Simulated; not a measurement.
# Deformation potentials of Ga2O3 (C2/m) by GW

Does the cheap functional get the change of gap under strain right for Ga2O3 (C2/m)?

Main program and level: unnamed code; a semilocal functional, HSE06 and G0W0, plane waves, PAW.

## Step 1: The starting structure

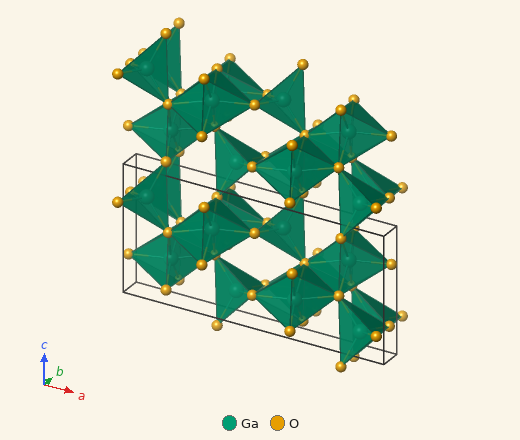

Start, viewed slightly off an axis; gallium teal, oxygen orange. 1×1×2 cells are drawn. This picture shows the conventional cell, with its axes. Some periodic images of atoms are drawn too.

As a file:

```cif
data_structure
_symmetry_space_group_name_H-M 'P 1'
_symmetry_Int_Tables_number 1
_cell_length_a 6.2930
_cell_length_b 6.2930
_cell_length_c 5.7981
_cell_angle_alpha 103.414
_cell_angle_beta 103.414
_cell_angle_gamma 27.928
_cell_volume 104.42
loop_
_atom_site_label
_atom_site_type_symbol
_atom_site_fract_x
_atom_site_fract_y
_atom_site_fract_z
_atom_site_occupancy
Ga1 Ga 0.09050 0.09050 0.79460 1
Ga2 Ga 0.90950 0.90950 0.20540 1
Ga3 Ga 0.65866 0.65866 0.31402 1
Ga4 Ga 0.34134 0.34134 0.68598 1
O5 O 0.16450 0.16450 0.10980 1
O6 O 0.83550 0.83550 0.89020 1
O7 O 0.17330 0.17330 0.56320 1
O8 O 0.82670 0.82670 0.43680 1
O9 O 0.49590 0.49590 0.25660 1
O10 O 0.50410 0.50410 0.74340 1
```

The start is a cell from the Crystallography Open Database.

## Step 2: Unstrained: relaxing the ions

A relaxation at this level of theory: leftover forces would pass straight into the levels.

This step: DFT, PBE, plane waves, PAW; PAW set soft_1.

The input, input.yaml:

```yaml
crystal:
  lattice:
    - [6.107, -1.51855, 0.0]
    - [6.107, 1.51855, 0.0]
    - [-1.3859888959, 0.0, 5.630008738]
  atoms:
    - { symbol: Ga, position: [0.0905, 0.0905, 0.7946] }
    - { symbol: Ga, position: [0.9095, 0.9095, 0.2054] }
    - { symbol: Ga, position: [0.65866, 0.65866, 0.31402] }
    - { symbol: Ga, position: [0.34134, 0.34134, 0.68598] }
    - { symbol: O, position: [0.1645, 0.1645, 0.1098] }
    - { symbol: O, position: [0.8355, 0.8355, 0.8902] }
    - { symbol: O, position: [0.1733, 0.1733, 0.5632] }
    - { symbol: O, position: [0.8267, 0.8267, 0.4368] }
    - { symbol: O, position: [0.4959, 0.4959, 0.2566] }
    - { symbol: O, position: [0.5041, 0.5041, 0.7434] }
kpoints:
  mp_grid: { grid: [6, 6, 4] }
hamiltonian:
  xc: pbe
  pseudopotentials: { kind: paw, paw: { folder: soft_1 } }
scf:
  occupations: { method: fermi_dirac, width: 0.02 }
relax:
  f_tol: 0.01
```

On the command line:

```
$ dft run input.yaml --threads 2 --pin off --max-ram 73728MiB --backend cuda --events-out ev --progress --plain --runs-dir out --devices 1 --max-vram 13GiB
```

Numbers of over 12 decimals in the logs are rounded to 6 here.

What it wrote:

```text
basis.fft_grid_basis auto: the FFT boxes are laid along the combinations [[1, -1, 0], [0, 1, 0], [0, 0, 1]] of the cell's own vectors, 3.037, 6.293 and 5.798 Å long. The dense box has 24×45×40 points. Along the cell's own vectors, as sized, it would have 45×45×40, 1.88 times as many. Of the 4 symmetry operations that the crystal satisfies within crystal.symmetry.tolerance (time reversal apart; of a slab, those that k [...]
GPUs: using 1 of 1 available (devices: 1).
Engine: dft, x86_64-unknown-linux-gnu
Pseudopotentials: kind: paw
Pseudopotential: Ga, paw, valence charge 13, recommended cutoff 420 eV (normal), soft_1/Ga.paw
Pseudopotential: O, paw, valence charge 6, recommended cutoff 420 eV (normal), soft_1/O.paw
Functional definition: PBE
  parameter kappa = 0.804
  parameter beta = 0.066725
  exchange = pbe_x(kappa = kappa, mu = beta*pi^2/3)
  correlation = pbe_c(beta = beta)
device memory: the entry about to start is reckoned to put 3.6 GiB on a device that reports 69.3 GiB free (of which the cap on the GPU budget leaves the run 13.0 GiB)
GPU FFT provider: cuFFT
GPU libraries: cuBLAS 13.8.2, cuFFT 12.4.0, cuSOLVER 12.3.4
Crystal: 10 atoms, lattice volume = 104.423 Å³
Basis set: ecut = 420 eV, 2037 PW (Γ), FFT grids on a1−a2, a2, a3, exchange–correlation on 48×90×80 points (8 copies of the dense FFT grid, shifted against one another)
Bands: 54, of which v1, the nominal top of the filled ones, is band 44 counted from 1 (43 counted from 0)
Symmetry: 4 space group operations
Space group: C2/m (ITA 12), of the structure as read, at distance tolerance 4.7e-5 Å
k-points: 47 of 144
Non-local potential: Ga, projectors of the file, l = 0: 2, l = 1: 2, l = 2: 3, l = 3: 1
Non-local potential: O, projectors of the file, l = 0: 2, l = 1: 2, l = 2: 1
PAW form: soft (Blöchl's): semilocal exchange-correlation on the pseudo side does not see the compensation charge
PAW one-centre angular grid: Ga, 590 points (default); XC on 64 Gauss nodes
PAW one-centre angular grid: O, 110 points (default); XC on 64 Gauss nodes
Initial density: superposition of atomic densities (chi_scale 0.1, normalization cell, long waves kept (reshape's long-wave potential 0.03 eV rms))
Initial wavefunctions: pseudopotential atomic-orbital guess
GPU buffer pool allocated for 43200 grid points (all kernels)
GPU transforms: local potential and band sums: pruned to the plane-wave sphere, on 24×45×40
Functional: x = pbe(κ = 0.804, μ = 0.219515), c = pbe(β = 0.066725)
SCF iter   1: F=—  HF=-18542.544458 eV  |F-HF|=—  |Δ(HF+E_count)|=         —  Δρ=1.23e-1  dr2=7.77e0  ethr=3.10e-3  ⟨swp⟩=5.2  Hψ=8529  notcnv=0
[...]
SCF 1 converged in 9 iterations: F = -18540.021764 eV  dr2 = 2.81e-7
[...]
relax step   1: F+E_penalty+E_count = -18540.02176377 eV  Δ(F+E_penalty+E_count) = +0.000e0 eV  max|allowed force component| = 2.037e-1 eV/Å  Δτ_max = 0.0000 Å  (9 SCF iters, dr2 threshold 2.50e-6 eV, accepted)
[...]
relax step   2: F+E_penalty+E_count = -18540.03273820 eV  Δ(F+E_penalty+E_count) = -1.097e-2 eV  max|allowed force component| = 1.079e-1 eV/Å  Δτ_max = 0.0308 Å  (6 SCF iters, dr2 threshold 2.59e-6 eV, accepted)
[...]
relax step   5: F+E_penalty+E_count = -18540.03665328 eV  Δ(F+E_penalty+E_count) = -1.451e-4 eV  max|allowed force component| = 1.458e-2 eV/Å  Δτ_max = 0.0058 Å  (6 SCF iters, accepted)
[...]
relax step   6: F+E_penalty+E_count = -18540.03667145 eV  Δ(F+E_penalty+E_count) = -1.816e-5 eV  max|allowed force component| = 1.679e-3 eV/Å  Δτ_max = 0.0008 Å  (5 SCF iters, accepted)
SCF converged after 5 iterations
Free energy (F): -18540.036671 eV
Harris-Foulkes:  -18540.036671 eV  (|F-HF|=3.44e-9)
Internal energy: -18540.036671 eV  (E = F + TS)
E sigma→0 (E₀):  -18540.036671 eV
Fermi energy:    9.406904 eV
--- Per-component energies (eV) ---
  E_band       = -91.687904
  E_kinetic    = 1465.513252
  E_local      = -6941.441390  (includes V_loc(G=0)·N_el)
  E_nonlocal   = -31.673532
  E_hartree    = 4070.106084
  E_xc         = -677.831482
  E_vxc        = -767.173561  (∫ρ·V_xc dr)
  E_paw        = -8982.823381  (= ΣΔE_a)
  E_vpaw       = -1957.127937  (= ΣTr[D̂ρ^β])
  E_aug_tail   = 0.003698  (compensation charges beyond the density's cutoff)
  E_ewald      = -7441.889921
  E_smearing   = -0.000000  (= −TS)
  E_closure    = 0.000000  (closes the sum)
  Σ components = -18540.036671   (vs F -18540.036671, Δ=0.00e0)
--- Forces (eV/Å), atoms counted from 1 ---
  atom   1  Ga    -0.00036391     0.00000000     0.00034278
  atom   2  Ga     0.00036391    -0.00000000    -0.00034278
  atom   3  Ga    -0.00049281    -0.00000000     0.00117976
  atom   4  Ga     0.00049281     0.00000000    -0.00117976
  atom   5  O     -0.00065569    -0.00000000    -0.00075986
  atom   6  O      0.00065569     0.00000000     0.00075986
  atom   7  O     -0.00015359     0.00000000    -0.00126886
  atom   8  O      0.00015359    -0.00000000     0.00126886
  atom   9  O      0.00167933     0.00000000     0.00017858
  atom  10  O     -0.00167933    -0.00000000    -0.00017858
  max |Σ_I F_I| component: 2.44e-19 eV/Å
--- Relaxed structure (6 steps of the walk, 6 accepted, 0 SCFs on fresh bases) ---
  F+E_penalty+E_count = -18540.03667145 eV   max|allowed force component| = 1.679e-3 eV/Å
  atoms:
    - { symbol: Ga, position: [0.091459, 0.091459, 0.795715] }
    - { symbol: Ga, position: [0.908541, 0.908541, 0.204285] }
    - { symbol: Ga, position: [0.659211, 0.659211, 0.313277] }
    - { symbol: Ga, position: [0.340789, 0.340789, 0.686723] }
    - { symbol: O, position: [0.168975, 0.168975, 0.108930] }
    - { symbol: O, position: [0.831025, 0.831025, 0.891070] }
    - { symbol: O, position: [0.172209, 0.172209, 0.560216] }
    - { symbol: O, position: [0.827791, 0.827791, 0.439784] }
    - { symbol: O, position: [0.496411, 0.496411, 0.253633] }
    - { symbol: O, position: [0.503589, 0.503589, 0.746367] }
```

Elapsed: 14 s, on 1 × NVIDIA H100 80GB HBM3 (shared by 6 runs) with 2 threads of AMD EPYC 7R13 (Zen 3), shared host; peak memory 1 GiB; 12 s of CPU time.

Relaxation path:

```tsv
step	energy less that of the first step (eV)	largest force component (eV/Å)
1	0.0000	0.2037
2	-0.0110	0.1079
3	-0.0144	0.0411
4	-0.0147	0.0190
5	-0.0149	0.0146
6	-0.0149	0.0017
```

Forces are held to the 4 operations that the run works with; a distortion that breaks them can't arise in this run.

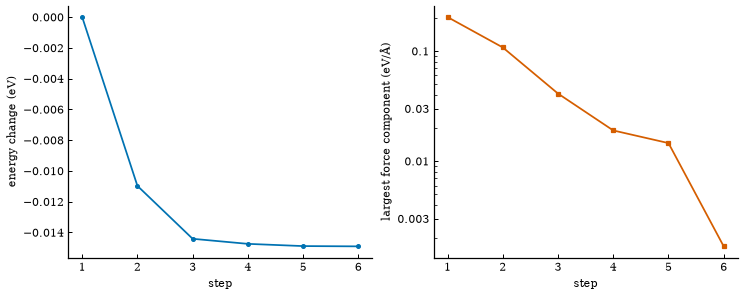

Energy and largest force along the relaxation.

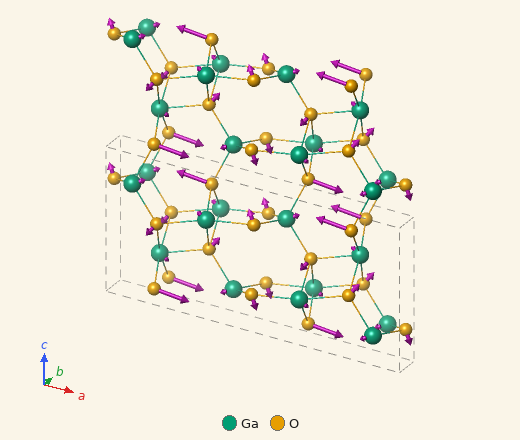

Displacements in the relaxation, exaggerated; the longest in the cell stands for 0.06 Å. 1×1×2 conventional cells are drawn. Some periodic images of atoms are drawn too.

The atoms that moved most (Å):

```tsv
atom	dx	dy	dz	length
O6	-0.056	0.000	0.005	0.056
O5	0.056	0.000	-0.005	0.056
O9	0.010	0.000	-0.017	0.020
O10	-0.010	0.000	0.017	0.020
O8	0.009	0.000	0.017	0.019
O7	-0.009	0.000	-0.017	0.019
Ga2	-0.010	0.000	-0.006	0.012
Ga1	0.010	0.000	0.006	0.012
```

## Step 3: Unstrained: PBE

The input, input.yaml:

```yaml
crystal:
  lattice:
    - [6.107, -1.51855, 0.0]
    - [6.107, 1.51855, 0.0]
    - [-1.3859888959, 0.0, 5.630008738]
  atoms:
    - { symbol: Ga, position: [0.0914593687, 0.0914593687, 0.7957154615] }
    - { symbol: Ga, position: [0.9085406313, 0.9085406313, 0.2042845385] }
    - { symbol: Ga, position: [0.6592105673, 0.6592105673, 0.3132768836] }
    - { symbol: Ga, position: [0.3407894327, 0.3407894327, 0.6867231164] }
    - { symbol: O, position: [0.1689754798, 0.1689754798, 0.1089298327] }
    - { symbol: O, position: [0.8310245202, 0.8310245202, 0.8910701673] }
    - { symbol: O, position: [0.1722091171, 0.1722091171, 0.5602164702] }
    - { symbol: O, position: [0.8277908829, 0.8277908829, 0.4397835298] }
    - { symbol: O, position: [0.4964109738, 0.4964109738, 0.2536325964] }
    - { symbol: O, position: [0.5035890262, 0.5035890262, 0.7463674036] }
kpoints:
  mp_grid: { grid: [8, 8, 4] }
  band_path:
    path:
      - [0.0, 0.0, 0.0]
      - [-0.2663944, 0.2663944, 0.0]
      - [-0.7336056, -0.2663944, 0.0]
      - [-0.5, -0.5, 0.0]
      - [-0.5, -0.5, 0.5]
      - [-0.74186107, -0.25813893, 0.5]
      - [-0.25813893, 0.25813893, 0.5]
      - [0.0, 0.0, 0.5]
      - [-0.548372214, -0.451627786, 0.5]
    npoints: 1
hamiltonian:
  xc: pbe
  pseudopotentials: { kind: paw, paw: { folder: soft_1 } }
scf:
  occupations: { method: fermi_dirac, width: 0.02 }
  n_extra_bands: 7
output:
  eigenvalues: true
  forces: true
  stress: true
  write_density: true
  write_potential: true
  elf: true
  volumetric_format: npy
```

What it wrote:

```text
[...]
GPUs: using 1 of 1 available (devices: 1).
[...]
GPU FFT provider: cuFFT
GPU libraries: cuBLAS 13.8.2, cuFFT 12.4.0, cuSOLVER 12.3.4
Crystal: 10 atoms, lattice volume = 104.423 Å³
Basis set: ecut = 420 eV, 2037 PW (Γ), FFT grids on a1−a2, a2, a3, exchange–correlation on 48×90×80 points (8 copies of the dense FFT grid, shifted against one another)
Bands: 51, of which v1, the nominal top of the filled ones, is band 44 counted from 1 (43 counted from 0)
Symmetry: 4 space group operations
[...]
k-points: 78 of 256
[...]
GPU buffer pool allocated for 43200 grid points (all kernels)
[...]
SCF iter   1: F=—  HF=-18542.526030 eV  |F-HF|=—  |Δ(HF+E_count)|=         —  Δρ=1.23e-1  dr2=7.64e0  ethr=3.10e-3  ⟨swp⟩=5.9  Hψ=12768  notcnv=0
[...]
SCF iter  10: F=-18540.037285 eV  HF=-18540.037285 eV  |F-HF|=6.98e-8  |Δ(HF+E_count)|=   2.46e-7  Δρ=9.29e-6  dr2=6.53e-8  ethr=1.14e-10  ⟨swp⟩=15.3  Hψ=35610  notcnv=0
SCF 1 converged in 10 iterations: F = -18540.037285 eV  dr2 = 6.53e-8
[...]
NSCF: frozen V_eff on 9 k-points
SCF converged after 10 iterations
Free energy (F): -18540.037285 eV
[...]
Internal energy: -18540.037285 eV  (E = F + TS)
E sigma→0 (E₀):  -18540.037285 eV
Fermi energy:    9.415251 eV
[...]
--- Forces (eV/Å), atoms counted from 1 ---
  atom   1  Ga    -0.00021841     0.00000000     0.00033930
  atom   2  Ga     0.00021841    -0.00000000    -0.00033930
  atom   3  Ga    -0.00037350    -0.00000000     0.00123098
  atom   4  Ga     0.00037350     0.00000000    -0.00123098
  atom   5  O     -0.00044126    -0.00000000    -0.00078749
  atom   6  O      0.00044126     0.00000000     0.00078749
  atom   7  O     -0.00000336     0.00000000    -0.00130937
  atom   8  O      0.00000336    -0.00000000     0.00130937
  atom   9  O      0.00173695     0.00000000     0.00023450
  atom  10  O     -0.00173695    -0.00000000    -0.00023450
  max |Σ_I F_I| component: 2.17e-19 eV/Å
--- Stress (GPa, compression-positive) ---
        8.033232       0.000000       0.163955
        0.000000       8.621228      -0.000000
        0.163955      -0.000000       8.494490
  P = ⅓ Tr σ = 8.3830 GPa (83.830 kbar)
--- Band table (eV; the first three rows and the last of 78) ---
  k-point 0: bands = [... 40 lower, 7.5247, 7.7023, 7.9142, 8.1744, 10.5896, 13.8807, 14.9428, 14.9532, ... 3 higher]
  k-point 1: bands = [... 40 lower, 7.5388, 7.6544, 7.6929, 7.9307, 11.5254, 14.0422, 14.7317, 15.1401, ... 3 higher]
  k-point 2: bands = [... 40 lower, 7.4752, 7.5531, 7.7232, 7.8919, 12.9731, 13.0725, 14.9679, 15.3734, ... 3 higher]
  k-point 77: bands = [... 40 lower, 7.5235, 7.6274, 7.6439, 8.1812, 13.3803, 13.4910, 14.4693, 14.7068, ... 3 higher]
```

It took 26 s on 1 × NVIDIA H100 80GB HBM3 (shared by 6 runs) with 2 threads; peak memory 1.1 GiB; 47 s of CPU time.

The column dr2 measures how far the density is from self-consistency, as an energy; F and HF (Harris–Foulkes) agree once it is small.

This step gave:

| Item | Value |
| --- | --- |
| pressure | 8.383 GPa |
| gap | 2.384 eV |
| valence top at | k = (-0.548, -0.452, 0.500) |
| conduction bottom at | Γ |
| least direct gap | 2.415 eV |

The gap is indirect, with the least direct gap 0.03 eV higher. The pressure of 8 GPa says that this functional would expand the cell; it is kept.

## Step 4: Unstrained: G0W0

Now the one-shot GW correction: screening in the RPA, then the self-energy of the levels asked for. This step takes PAW set soft_1 files.

This step: G0W0 on PBE, plane waves, PAW; PAW set soft_1.

input.yaml, the sections that differ from step 3:

```yaml
kpoints:
  mp_grid: { grid: [4, 4, 2] }
scf:
  occupations: { method: fixed }
gw:
  n_empty_bands: 392
  ecut_chi: 140
  qp_bands: [v3, c3]
  qp_kpoints: band_edges
  screening: { model: contour_deformation }
# crystal, hamiltonian: as in step 3
# output: removed
```

What it wrote:

```text
GPUs: using 1 of 1 available (devices: 1).
[...]
GPU FFT provider: cuFFT
GPU libraries: cuBLAS 13.8.2, cuFFT 12.4.0, cuSOLVER 12.3.4
Crystal: 10 atoms, lattice volume = 104.423 Å³
Basis set: ecut = 420 eV, 2037 PW (Γ)
Bands: 54, of which v1, the nominal top of the filled ones, is band 44 counted from 1 (43 counted from 0)
Symmetry: 4 space group operations
[...]
k-points: 14 of 32
[...]
GPU buffer pool allocated for 81000 grid points (all kernels)
[...]
SCF iter   1: F=—  HF=-18542.491692 eV  |F-HF|=—  |Δ(HF+E_count)|=         —  Δρ=1.23e-1  dr2=7.67e0  ethr=3.10e-3  ⟨swp⟩=4.1  Hψ=2183  notcnv=0  defer=84
[...]
SCF iter  10: F=-18539.991987 eV  HF=-18539.991988 eV  |F-HF|=3.10e-8  |Δ(HF+E_count)|=   2.88e-7  Δρ=7.76e-6  dr2=4.82e-8  ethr=1.14e-10  ⟨swp⟩=9.9  Hψ=2684  notcnv=0
SCF 1 converged in 10 iterations: F = -18539.991987 eV  dr2 = 4.82e-8
[...]
G₀W₀ screening: q 1/14
[... further progress lines ...]
[...]
SCF converged after 10 iterations
Free energy (F): -18539.991987 eV
[...]
Internal energy: -18539.991987 eV  (E = F + TS)
E sigma→0 (E₀):  -18539.991987 eV
Fermi energy:    8.188359 eV
[...]
--- Band table (eV; the first three rows and the last of 14) ---
  k-point 0: bands = [... 40 lower, 7.5336, 7.7093, 7.9211, 8.1806, 10.5925, 13.8828, 14.9448, 14.9570, ... 6 higher]
  k-point 1: bands = [... 40 lower, 7.4808, 7.5613, 7.7324, 7.8995, 12.9777, 13.0771, 14.9714, 15.3767, ... 6 higher]
  k-point 2: bands = [... 40 lower, 7.1575, 7.4361, 7.6839, 8.1545, 12.9386, 14.4964, 15.1529, 16.2047, ... 6 higher]
  k-point 13: bands = [... 40 lower, 7.5300, 7.6366, 7.6500, 8.1884, 13.3844, 13.4944, 14.4735, 14.7114, ... 6 higher]
--- G₀W₀: contour deformation, 6 samples at zero and on the imaginary axis and 2 off it, 32 q-points, 392 empty bands' worth ---
  eigenvalues of the whole cell's RPA ε∞ on this k-mesh (on a slab, of 1 + 4πα/V) = 4.0057, 4.2197, 4.4623; static W/v taken at q = 0 is 0.228233
  gw.qp_kpoints: band_edges: 12 of 14 stored k-points solved, in 1 pass; an edge of the gap read off the rows below is read off those points alone
    valence top: of the k-points left out ik 11 came nearest to being solved in a further pass, in band 44 (counted from 1, as in the quasiparticle table): it holds the edge there only if its correction is more favourable than any solved in that band by at least 0.611 eV; those differ by 0.115 eV
    conduction bottom: of the k-points left out ik 11 came nearest to being solved in a further pass, in band 45 (counted from 1, as in the quasiparticle table): it holds the edge there only if its correction is more favourable than any solved in that band by at least 4.525 eV; those differ by 0.365 eV
    ik  band        ε_KS         Σx   Σc(E_QP)       V_xc       Z   E_QP_lin       E_QP  E_QP is
     0    42      7.7093   -27.2536     4.8828   -21.4375  0.7599     6.7620     6.7761  root
     0    43      7.9211   -27.1351     4.6815   -21.5694  0.7614     7.0249     7.0370  root
     0    44      8.1806   -27.8153     4.9371   -21.9505  0.7628     7.2397     7.2530  root
     0    45     10.5925   -12.3077    -3.6216   -16.7479  0.8256    11.4169    11.4111  root
     0    46     13.8828   -11.6558    -4.3819   -17.1613  0.8099    15.0236    15.0063  root
     0    47     14.9448    -9.7915    -4.3503   -15.0340  0.8186    15.8473    15.8369  root
     1    42      7.5613   -27.8284     4.6685   -22.2866  0.7644     6.6766     6.6880  root
     1    43      7.7324   -28.3005     4.5409   -22.8696  0.7665     6.8307     6.8425  root
[...]
13    44      8.1884   -27.1506     4.9510   -21.2905  0.7591     7.2661     7.2794  root
    13    45     13.3844   -13.2899    -3.9666   -18.3718  0.8079    14.5147    14.4997  root
    13    46     13.4944   -12.4633    -4.0586   -17.6071  0.8067    14.5944    14.5796  root
    13    47     14.4735   -12.6706    -4.3987   -18.2274  0.8023    15.6522    15.6317  root
```

Wall time 42 s (1 × NVIDIA H100 80GB HBM3 (shared by 6 runs) with 2 threads); peak memory 1.7 GiB; 67 s of CPU time.

Numbers from this step:

```yaml
bands_summed: 436
rpa_eps_infinity_on_this_mesh_eigenvalues: 4.006, 4.220, 4.462
plane_waves_in_the_screening_matrix: 381
q_points_in_the_mesh: 32
g0w0_gap_on_the_mesh: 4.132 eV
k_of_the_valence_top: -0.5, -0.5, -0.5
k_of_the_conduction_bottom: 0, 0, 0
starting_gap_on_the_mesh: 2.404 eV
z_at_the_valence_top: 0.7591
z_at_the_conduction_bottom: 0.8256
least_direct_g0w0_gap_on_the_computed_points: 4.158 eV
```

The gap on the mesh goes from 2.40 eV to 4.13 eV, a correction of +1.73 eV. Between the two edge states, bare exchange in place of the xc potential would open the gap by 10.30 eV, and correlation takes back 8.57 eV.

(Continued in part 2 of 4.)

[Paths, hosts, dates, memory and timing lines, banners, echoed tables and standing remarks are left out of the program output.]

[Logs are printed without paths, hosts, clocks, repeated set-up lines and the standing remarks that a program may print on its own settings, such as how far it seeks lower states.]

[Runs of the session that timed out or met a known fault of the program may be left out.]

[Cells called generated may have been cut or substituted from an entry of the Crystallography Open Database or the Materials Project.]

[Hosts, paths, dates, database ids (printed as entryN), source tags and the programs' standing remarks are cut or masked in the printed files.]
